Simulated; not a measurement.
**Sb: geometry relaxation (part 1 of 2)**

Sb (slab, 5 atoms in the cell), computed with DFT, PBE, PAW with the program's default frozen-core files, scalar-relativistic, no spin polarisation.

It belongs to a series of runs on one base structure; here: atoms relaxed, PAW files. Figures and captions count atoms from 1; the log counts them from 0 in places.

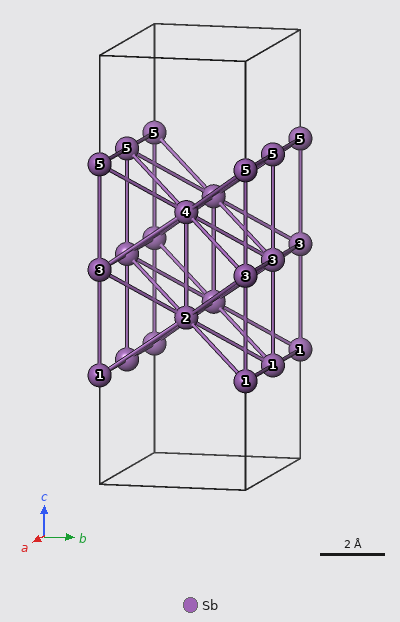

Figure 1. The input geometry (ball-and-stick view of the 2 × 1 repeat of the cell, with the vacuum cut short, seen slightly off an axis; atoms are numbered from 1 in the order of the input). Near neighbours in the crystal (not all of them lie inside the picture): Sb has 7 Sb at 3.39 Å; Sb has 11 Sb at 3.39 Å; Sb has 12 Sb at 3.39 Å.

Key numbers:

```json
{"quantity": "outcome", "value": "converged"}
{"quantity": "electrons treated", "value": "75"}
{"quantity": "free energy", "value": "−32420.4946 eV"}
{"quantity": "Fermi energy", "value": "1.418 eV"}
{"quantity": "final volume", "value": "369.84 Å³"}
{"quantity": "largest force (length of the vector) at the end", "value": "0.001 eV/Å"}
{"quantity": "hardware", "value": "2 threads of Intel Xeon (Sapphire Rapids), 64 GiB of memory available, shared host"}
{"quantity": "wall time", "value": "56 s (CPU time 1.8 min)"}
{"quantity": "peak memory", "value": "0.75 GiB"}
```

Warnings of the run: the SCF threshold is looser than advised for the printed stress.

Input:
```yaml
crystal:
  lattice:
    - [3.3884663838, 0.0, 0.0]
    - [0.0, 4.7920151155, 0.0]
    - [0.0, 0.0, 22.7769]
  atoms:
    - { symbol: Sb, position: [0.0, 0.0, 0.3512323284] }
    - { symbol: Sb, position: [0.5, 0.5, 0.425616164] }
    - { symbol: Sb, position: [0.0, 0.0, 0.5] }
    - { symbol: Sb, position: [0.5, 0.5, 0.574383836] }
    - { symbol: Sb, position: [0.0, 0.0, 0.6487676716] }
kpoints:
  mp_grid: { grid: [10, 7, 1] }
scf:
  occupations: { method: fermi_dirac, width: 0.08 }
hamiltonian:
  xc: pbe
  pseudopotentials: { kind: paw }
output:
  forces: true
  stress: true
  eigenvalues: true
relax:
  f_tol: 0.01
  max_steps: 40
efield:
  axis: 3
  amplitude: 0
  dipole_correction: true
```

Launch command:
```bash
dft run input.yaml --threads 2 --pin off --max-ram 4096MiB --backend cpu --events-out ev --progress --plain --runs-dir out
```

What the program printed:
```
Warning: output.stress: scf.convergence.dr2_threshold = 1e-7 eV (the SCF's general default) is looser than the 5e-10 eV advised for a printed stress (1e-10 eV for each atom of the cell: 5). What an SCF threshold leaves in a stress goes as its square root, and in the free energy as the threshold itself, and one threshold admits the most on a small cell: of the crystals measured, under no hybrid functional and no lock of the moments, on runs that ended without the residual-converged pass, on stresses that held no estimate of that error, the worst erred by over 100 MPa in a component at 1e-7 eV an atom and by under 5 at 1e-10. Every solve of this run answers to scf.convergence.dr2_threshold, and the tensor of one is reported: a single SCF on the reported geometry and on this run's grids (its basis.xc_grid and basis.ecutrho_ratio typed), with scf.convergence.dr2_threshold at 5e-10 eV or tighter, prints it and tightens no other solve. Else set scf.convergence.dr2_threshold to 5e-10 eV or tighter. The threshold is an SCF's pass mark: one that does not reach it within its budget of iterations ends unconverged, or closes short of it on a stop that the run arms, and scf.convergence.dr2_threshold's page says what that costs each kind of run
Engine: dft, x86_64-unknown-linux-gnu
Pseudopotentials: kind: paw
Pseudopotential: Sb, paw, valence charge 15, recommended cutoff 420 eV (normal), Sb.paw
Functional definition: PBE
  parameter kappa = 0.804
  parameter beta = 0.06672455060314922
  exchange = pbe_x(kappa = kappa, mu = beta*pi^2/3)
  correlation = pbe_c(beta = beta)
Crystal: 5 atoms, lattice volume = 369.842 Å³
Basis set: ecut = 420 eV, 7215 PW (Γ), exchange–correlation on 48×72×320 points (8 copies of the dense FFT grid, shifted against one another)
Bands: 45, of which v1, the nominal top of the filled ones, is band 38 counted from 1 (37 counted from 0)
Symmetry: 4 space group operations
k-points: 24 of 70
Non-local potential: Sb, projectors of the file, l = 0: 2, l = 1: 2, l = 2: 2, l = 3: 2
PAW form: soft (Blöchl's): semilocal exchange-correlation on the pseudo side does not see the compensation charge
PAW one-centre angular grid: Sb, 590 points (default); XC on 64 Gauss nodes
Initial density: superposition of atomic densities (neutral atoms: chi_scale 0, normalization atom), corrected by the library's trained network
Initial wavefunctions: pseudopotential atomic-orbital guess
Functional: x = pbe(κ = 0.804, μ = 0.2195149727645171), c = pbe(β = 0.06672455060314922)
SCF iter   1: F=—  HF=-32420.153477 eV  |F-HF|=—  |Δ(HF+E_count)|=         —  Δρ=1.04e-3  dr2=1.05e-2  ethr=1.77e-3  p=0.000 e·Å  D=7.24e-14 V/Å  ΔV_dip=-0.00 eV  dr2_dipole=3.29e-7  V_vac-E_F(+/−)=4.31/4.31 eV  ⟨swp⟩=10.2  Hψ=4703  notcnv=0
efield: sawtooth ramp at fractional position 0.9500 (placed from the atoms, in the widest stretch of the axis that holds none; the zero of the levels goes with the place), width 0.1000; the density the first Hamiltonian is built on has a dipole p = 0.000 e·Å; the dipole correction subtracts the counter field D = 7.24e-14 V/Å, which shifts the + side's vacuum level by -0.00 eV against the − side's; the planar-averaged density in the ramp window peaks in size at 3.2e-6 e/Å³
preconditioner: auto → LDOS  [metal: Δε(μ)=0.058 eV  Ē_g=6.818 eV  σ=0.080 eV  W_gap=0.18  n_scr=50 (ndim 8)  ℏωp=9.7 eV  f_vac=0.555  D(μ)=3.96/eV (n_scr^D=16)  β→1.0]
SCF iter   2: F=—  HF=-32420.152728 eV  |F-HF|=—  |Δ(HF+E_count)|=   7.49e-4  Δρ=8.04e-4  dr2=2.24e-3  ethr=1.40e-5  p=-0.000 e·Å  D=-4.16e-5 V/Å  ΔV_dip=0.00 eV  dr2_dipole=4.95e-7  V_vac-E_F(+/−)=4.32/4.32 eV  ⟨swp⟩=2.7  Hψ=2269  notcnv=0  defer=2
SCF iter   3: F=—  HF=-32420.151882 eV  |F-HF|=—  |Δ(HF+E_count)|=   8.47e-4  Δρ=2.01e-4  dr2=2.74e-4  ethr=2.99e-6  p=-0.000 e·Å  D=-1.08e-5 V/Å  ΔV_dip=0.00 eV  dr2_dipole=1.35e-8  V_vac-E_F(+/−)=4.32/4.32 eV  ⟨swp⟩=2.0  Hψ=2007  notcnv=0  defer=2
SCF iter   4: F=—  HF=-32420.151873 eV  |F-HF|=—  |Δ(HF+E_count)|=   8.72e-6  Δρ=8.61e-5  dr2=2.45e-5  ethr=3.65e-7  p=0.000 e·Å  D=1.76e-6 V/Å  ΔV_dip=-0.00 eV  dr2_dipole=2.47e-9  V_vac-E_F(+/−)=4.32/4.32 eV  ⟨swp⟩=2.0  Hψ=1896  notcnv=0  defer=2
SCF iter   5: F=—  HF=-32420.151867 eV  |F-HF|=—  |Δ(HF+E_count)|=   6.20e-6  Δρ=2.39e-5  dr2=2.70e-6  ethr=3.27e-8  p=0.000 e·Å  D=6.61e-7 V/Å  ΔV_dip=-0.00 eV  dr2_dipole=6.41e-10  V_vac-E_F(+/−)=4.32/4.32 eV  ⟨swp⟩=2.0  Hψ=2001  notcnv=0  defer=2
SCF iter   6: F=-32420.151868 eV  HF=-32420.151868 eV  |F-HF|=5.13e-8  |Δ(HF+E_count)|=   8.23e-7  Δρ=5.30e-6  dr2=2.20e-7  ethr=3.33e-9  p=-0.000 e·Å  D=-3.28e-7 V/Å  ΔV_dip=0.00 eV  dr2_dipole=6.38e-12  V_vac-E_F(+/−)=4.32/4.32 eV  ⟨swp⟩=9.2  Hψ=4509  notcnv=0
SCF 1 converged in 6 iterations: F = -32420.151868 eV  dr2 = 2.20e-7
  greatest PAW one-centre occupation: 0.996 electrons in one spin orbital (limit 2), on the Sb atom at site 2 (counted from 0), in its partial waves of l = 2
relax step   1: F+E_penalty+E_count = -32420.15186760 eV  Δ(F+E_penalty+E_count) = +0.000e0 eV  max|allowed force component| = 7.235e-1 eV/Å  Δτ_max = 0.0000 Å  (6 SCF iters, dr2 threshold 2.50e-6 eV, accepted)
Initial density: handed on by an earlier stage of this run
Initial wavefunctions: those handed on with the density
iter 1 solved again at ethr=3.47e-5 eV; its pass at ethr=3.10e-3 eV (dr2=2.60e-2 eV) is discarded
SCF iter   1: F=—  HF=-32420.435685 eV  |F-HF|=—  |Δ(HF+E_count)|=         —  Δρ=2.45e-3  dr2=2.75e-2  ethr=3.47e-5  p=-0.000 e·Å  D=-3.28e-7 V/Å  ΔV_dip=0.00 eV  dr2_dipole=1.78e-12  V_vac-E_F(+/−)=4.39/4.39 eV  ⟨swp⟩=2.0  Hψ=4441  notcnv=0  defer=4
efield: sawtooth ramp at fractional position 0.9500 (handed on by an earlier solve), width 0.1000; the density the first Hamiltonian is built on has a dipole p = -0.000 e·Å; the dipole correction subtracts the counter field D = -3.28e-7 V/Å, which shifts the + side's vacuum level by +0.00 eV against the − side's; the planar-averaged density in the ramp window peaks in size at 4.6e-7 e/Å³
preconditioner: auto → LDOS  [metal: Δε(μ)=0.008 eV  Ē_g=7.016 eV  σ=0.080 eV  W_gap=0.03  n_scr=50 (ndim 8)  ℏωp=9.7 eV  f_vac=0.568  D(μ)=5.16/eV (n_scr^D=24)  β→1.0]
SCF iter   2: F=—  HF=-32420.433216 eV  |F-HF|=—  |Δ(HF+E_count)|=   2.47e-3  Δρ=9.41e-4  dr2=5.69e-3  ethr=3.47e-5  p=-0.000 e·Å  D=-6.71e-8 V/Å  ΔV_dip=0.00 eV  dr2_dipole=5.83e-13  V_vac-E_F(+/−)=4.37/4.37 eV  ⟨swp⟩=2.0  Hψ=1906  notcnv=0  defer=4
SCF iter   3: F=—  HF=-32420.432705 eV  |F-HF|=—  |Δ(HF+E_count)|=   5.11e-4  Δρ=6.01e-4  dr2=1.64e-3  ethr=7.59e-6  p=0.000 e·Å  D=1.09e-9 V/Å  ΔV_dip=-0.00 eV  dr2_dipole=7.95e-14  V_vac-E_F(+/−)=4.35/4.35 eV  ⟨swp⟩=2.0  Hψ=2036  notcnv=0  defer=5
SCF iter   4: F=—  HF=-32420.432303 eV  |F-HF|=—  |Δ(HF+E_count)|=   4.02e-4  Δρ=1.49e-4  dr2=1.11e-4  ethr=2.19e-6  p=-0.000 e·Å  D=-3.10e-10 V/Å  ΔV_dip=0.00 eV  dr2_dipole=5.81e-14  V_vac-E_F(+/−)=4.35/4.35 eV  ⟨swp⟩=2.0  Hψ=1955  notcnv=0  defer=5
SCF iter   5: F=-32420.432286 eV  HF=-32420.432290 eV  |F-HF|=3.58e-6  |Δ(HF+E_count)|=   1.32e-5  Δρ=4.07e-5  dr2=9.48e-6  ethr=4.36e-8  p=0.000 e·Å  D=1.68e-8 V/Å  ΔV_dip=-0.00 eV  dr2_dipole=3.90e-14  V_vac-E_F(+/−)=4.34/4.34 eV  ⟨swp⟩=7.4  Hψ=5381  notcnv=0
SCF 2 converged in 5 iterations: F = -32420.432286 eV  dr2 = 9.48e-6
relax step   2: F+E_penalty+E_count = -32420.43228607 eV  Δ(F+E_penalty+E_count) = -2.804e-1 eV  max|allowed force component| = 3.801e-1 eV/Å  Δτ_max = 0.1748 Å  (5 SCF iters, dr2 threshold 3.27e-5 eV, accepted)
SCF iter   1: F=—  HF=-32420.492583 eV  |F-HF|=—  |Δ(HF+E_count)|=         —  Δρ=1.69e-3  dr2=2.01e-2  ethr=2.93e-4  p=0.000 e·Å  D=1.68e-8 V/Å  ΔV_dip=-0.00 eV  dr2_dipole=8.85e-15  V_vac-E_F(+/−)=4.43/4.43 eV  ⟨swp⟩=6.7  Hψ=3679  notcnv=0  defer=5
efield: sawtooth ramp at fractional position 0.9500 (handed on by an earlier solve), width 0.1000; the density the first Hamiltonian is built on has a dipole p = 0.000 e·Å; the dipole correction subtracts the counter field D = 1.68e-8 V/Å, which shifts the + side's vacuum level by -0.00 eV against the − side's; the planar-averaged density in the ramp window peaks in size at 4.5e-7 e/Å³
preconditioner: auto → LDOS  [metal: Δε(μ)=0.025 eV  Ē_g=7.059 eV  σ=0.080 eV  W_gap=0.08  n_scr=50 (ndim 8)  ℏωp=9.7 eV  f_vac=0.565  D(μ)=4.44/eV (n_scr^D=20)  β→1.0]
SCF iter   2: F=—  HF=-32420.488797 eV  |F-HF|=—  |Δ(HF+E_count)|=   3.79e-3  Δρ=5.67e-4  dr2=2.04e-3  ethr=2.68e-5  p=0.000 e·Å  D=1.09e-7 V/Å  ΔV_dip=-0.00 eV  dr2_dipole=2.24e-12  V_vac-E_F(+/−)=4.40/4.40 eV  ⟨swp⟩=2.2  Hψ=1710  notcnv=0  defer=6
SCF iter   3: F=—  HF=-32420.488933 eV  |F-HF|=—  |Δ(HF+E_count)|=   1.36e-4  Δρ=4.30e-4  dr2=8.59e-4  ethr=2.72e-6  p=0.000 e·Å  D=2.36e-8 V/Å  ΔV_dip=-0.00 eV  dr2_dipole=3.21e-14  V_vac-E_F(+/−)=4.39/4.39 eV  ⟨swp⟩=2.0  Hψ=1974  notcnv=0  defer=6
SCF iter   4: F=—  HF=-32420.488664 eV  |F-HF|=—  |Δ(HF+E_count)|=   2.70e-4  Δρ=5.83e-5  dr2=1.88e-5  ethr=1.14e-6  p=0.000 e·Å  D=2.89e-8 V/Å  ΔV_dip=-0.00 eV  dr2_dipole=2.92e-13  V_vac-E_F(+/−)=4.39/4.39 eV  ⟨swp⟩=2.0  Hψ=1927  notcnv=0  defer=4
iter 5 did not close the SCF: its close was put off until two iterations running show no level that it waits for move by more than its bar (scf_convergence_deferred on its scf_iter line)
SCF iter   5: F=-32420.488669 eV  HF=-32420.488668 eV  |F-HF|=5.14e-7  |Δ(HF+E_count)|=   4.57e-6  Δρ=1.28e-5  dr2=6.44e-7  ethr=1.20e-8  p=0.000 e·Å  D=4.43e-9 V/Å  ΔV_dip=-0.00 eV  dr2_dipole=1.24e-15  V_vac-E_F(+/−)=4.38/4.38 eV  ⟨swp⟩=9.7  Hψ=4617  notcnv=0
SCF iter   6: F=-32420.488669 eV  HF=-32420.488669 eV  |F-HF|=1.11e-8  |Δ(HF+E_count)|=   6.73e-7  Δρ=4.20e-6  dr2=7.92e-8  ethr=8.58e-10  p=-0.000 e·Å  D=-5.64e-9 V/Å  ΔV_dip=0.00 eV  dr2_dipole=3.81e-16  V_vac-E_F(+/−)=4.38/4.38 eV  ⟨swp⟩=2.7  Hψ=3752  notcnv=0
SCF 3 converged in 6 iterations: F = -32420.488669 eV  dr2 = 7.92e-8
  greatest PAW one-centre occupation: 0.996 electrons in one spin orbital (limit 2), on the Sb atom at site 1 (counted from 0), in its partial waves of l = 2
relax step   3: F+E_penalty+E_count = -32420.48866882 eV  Δ(F+E_penalty+E_count) = -5.638e-2 eV  max|allowed force component| = 1.032e-1 eV/Å  Δτ_max = 0.1948 Å  (6 SCF iters, dr2 threshold 9.03e-6 eV, accepted)
```
